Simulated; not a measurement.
**CH6FNSi (charge +1): single-point calculation**

The run: single-point calculation of CH6FNSi, charge +1, multiplicity 2. Method and program: HF/3-21G, UHF.

The geometry was optimised with HF/3-21G.

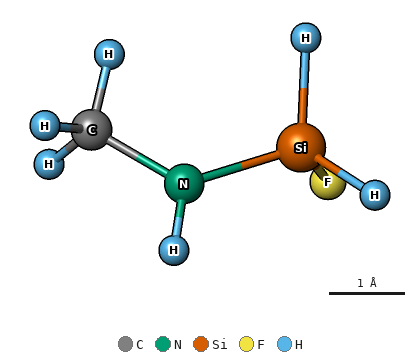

Figure 1. The input geometry (ball-and-stick view, seen at a tilt). Bond lengths as drawn: C–H 1.08 to 1.09 Å, C–N 1.47 Å, F–Si 1.63 Å, H–N 1.00 Å, H–Si 1.47 Å and N–Si 1.72 Å.

**Input**
```yaml
crystal:
  periodic: [false, false, false]
  atoms:
    - {symbol: C, position_ang: [-0.857262, 0.874849, -0.718184]}
    - {symbol: N, position_ang: [-0.528490, -0.130423, 0.302417]}
    - {symbol: Si, position_ang: [1.040963, -0.752118, 0.615201]}
    - {symbol: F, position_ang: [1.458727, -1.972278, -0.388401]}
    - {symbol: H, position_ang: [-1.319318, 0.434655, -1.595960]}
    - {symbol: H, position_ang: [-1.526089, 1.626373, -0.315261]}
    - {symbol: H, position_ang: [0.052223, 1.373462, -1.031726]}
    - {symbol: H, position_ang: [-1.327962, -0.534733, 0.748778]}
    - {symbol: H, position_ang: [1.067374, -1.298327, 1.984835]}
    - {symbol: H, position_ang: [2.022733, 0.327239, 0.401401]}
basis:
  gaussian:
    orbitals: 3-21G.json
total_charge: 1
magnetization:
  spin_polarized: true
  initial_magnetization: 1
hamiltonian:
  xc: hf
```

Machine: 1 thread of Arm Neoverse V2, 112 GiB of memory available, shared host.

Launch command:
```bash
dft run in.yaml --threads 1 --pin off --max-ram 3480MiB --events-out events.jsonl --progress --plain --runs-dir runs
```

**What the program printed**
```
Functional definition: HF
  name "HF"
  exchange = exact_x
  correlation = 0
610 factors; integrals over basis functions are off by at most 8.9e-4 eV
mean field evaluation 1: about -13094.2952 eV, gradient 3.1e1 eV
mean field evaluation 2: about -13094.2856 eV, gradient 3.1e1 eV
mean field evaluation 4: about -13098.2969 eV, gradient 3.0e0 eV
mean field evaluation 8: about -13098.5119 eV, gradient 2.0e-1 eV
mean field evaluation 16: about -13092.1748 eV, gradient 3.0e0 eV
mean field -13098.51239276 eV, -481.3614519435 hartree, gradient 1.7e-5 eV, S^2 0.760423; 0 other end points of the search recorded, 0 dependent functions left out
reference -13098.51239276 eV, -481.3614519435 hartree; 21, 20 occupied and 31, 32 virtual orbitals, 610 factors
Total energy: -13098.51239276 eV, -481.3614519435 hartree
```

**Results in brief**

| quantity | value |
| --- | --- |
| outcome | converged |
| total energy | −481.361452 hartree |
| basis functions | 52 |
| ⟨S²⟩ | 0.760 |
| SCF solution under orbital rotations | stable |
| peak memory | 0.098 GiB |

The run behind this (10 atoms in its input) took 0.48 s on one thread of Arm Neoverse V2. The machine was shared with other jobs. The program was a development build.
